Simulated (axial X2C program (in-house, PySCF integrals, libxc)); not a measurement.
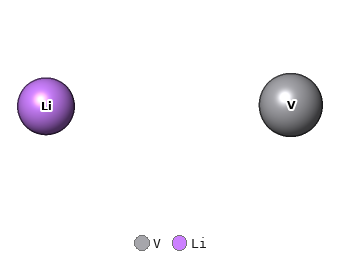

Fig. 1: The molecule at the reference distance of 3.105 Å.

# Relativistic diatomic calculation, with input and output: VLi⁻

VLi⁻, single determinant with Ω = 5/2. Computed at this level: HF, two-component X2C with atomic mean-field Coulomb and Gaunt terms, V dyall-acv3z, Li dyall-av3z (cores contracted) (axial X2C program (in-house, PySCF integrals, libxc)).

## Results in brief

```
   quantity                                                                  value
    outcome                                                              converged
   hardware  1 thread of AMD EPYC (Zen 3), 24 GiB of memory available, shared host
  wall time                                                                  4.5 s
peak memory                                                               0.49 GiB
```

## Notes

Hartree–Fock lacks correlation, so it usually binds too weakly.

## The input
```
{"zs": [23, 3], "q": -1, "bas": ["dyall-acv3z", "dyall-av3z"], "levels": ["PBE0", "HF", "PBE50"], "cc": true, "r0": 2.67, "thr": -2.0, "nmax": 90, "npts": 10, "nst": 2, "ntry": 6}
```

The line is the task of a batch: nuclear charges, charge, bases, the levels to run, a first guess of the distance and further settings. This report covers HF with spin-orbit coupling. The log is that of the reference distance 3.105 Å.

Launched within a batch (the task file carries these settings):
```bash
python <driver script> task.json out
```

## Output
```
two-component X2C + atomic mean field  HF
basis functions 176  fitting functions 886  grid points 5087
iter        total energy     max residual
   1       -955.346659502     2.02e-01
   2       -955.365571899     6.73e-03
   3       -955.369305216     2.34e-02
   4       -955.370290302     1.01e-02
   5       -955.370943937     4.15e-03
   6       -955.371314263     9.00e-03
   7       -955.371450091     4.00e-03
   8       -955.371475689     1.95e-04
   9       -955.371480586     6.71e-04
  10       -955.371482472     3.94e-04
  11       -955.371482979     4.51e-05
  12       -955.371483118     7.20e-05
  13       -955.371483152     4.60e-05
  14       -955.371483164     6.37e-06
  15       -955.371483171     1.86e-05
  16       -955.371483175     1.89e-05
  17       -955.371483178     6.86e-06
  18       -955.371483179     3.79e-06
  19       -955.371483180     7.09e-06
  20       -955.371483180     4.60e-06
  21       -955.371483181     1.42e-06
converged
one-electron -1341.58205707  Coulomb 421.33332188  exact exchange -46.65718138  xc functional 0.00000000  nuclear repulsion 11.75949358  atomic mean-field constant -0.22506019
correlated 7  virtual 289  natural virtual 90  E(MP2) -0.086002505  MP2 remainder -0.003032248
iter   CCSD correlation   residual
   1     -0.093688807   1.52e-01
   2     -0.102590771   9.62e-02
   3     -0.105207563   5.08e-02
   4     -0.106811889   3.26e-02
   5     -0.107766445   1.75e-02
   6     -0.107909724   9.01e-03
   7     -0.107896958   4.43e-03
   8     -0.107956529   2.33e-03
   9     -0.107948563   1.56e-03
  10     -0.107962345   1.14e-03
  11     -0.107953647   7.03e-04
  12     -0.107950812   4.08e-04
  13     -0.107949299   2.28e-04
  14     -0.107948667   1.22e-04
  15     -0.107948778   6.72e-05
  16     -0.107948360   4.21e-05
  17     -0.107947772   2.70e-05
  18     -0.107947331   1.70e-05
  19     -0.107946978   1.05e-05
  20     -0.107946782   6.78e-06
  21     -0.107946700   4.52e-06
  22     -0.107946666   3.23e-06
  23     -0.107946658   2.29e-06
(T) -0.006334746039112307  T1 0.1201  D1 0.2413  max T2 0.096
```

## The points of the curve

```csv
R (Å),E (hartree),"dipole (D; origin at the first atom, positive when the second is positive)",highest filled (eV),lowest empty (eV)
2.701,−955.360879,−10.80,−0.57,1.50
2.826,−955.365260,−10.90,−0.63,1.51
2.919,−955.367828,−11.00,−0.68,1.51
3.012,−955.369877,−11.12,−0.72,1.51
3.105,−955.371483,−11.25,−0.76,1.51
3.214,−955.372885,−11.43,−0.80,1.51
3.322,−955.373866,−11.64,−0.84,1.52
3.462,−955.374633,−11.92,−0.89,1.52
3.633,−955.374995,−12.31,−0.94,1.52
3.881,−955.374748,−12.94,−1.01,1.52
```

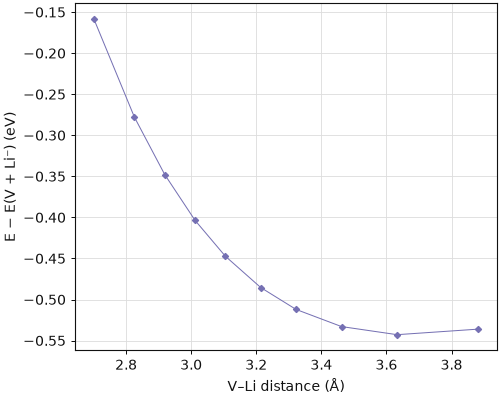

Fig. 2: Energy at 10 bond lengths, for one set of occupations held fixed; the line joins the points. The lowest point is at 3.63 Å; the points are too few or too rough near it for spectroscopic constants. The lowest point lies 0.54 eV below V + Li⁻.

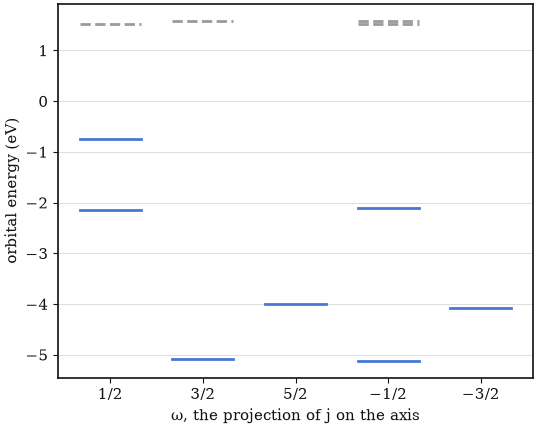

Fig. 3: Orbital energies near the frontier at 3.10 Å, filled (solid) and empty (dashed). The highest filled spinor (1/2; 37 % Li s, 34 % Li p) lies at −0.76 eV, the lowest empty one (−1/2; 59 % Li p, 20 % V p) at 1.51 eV.
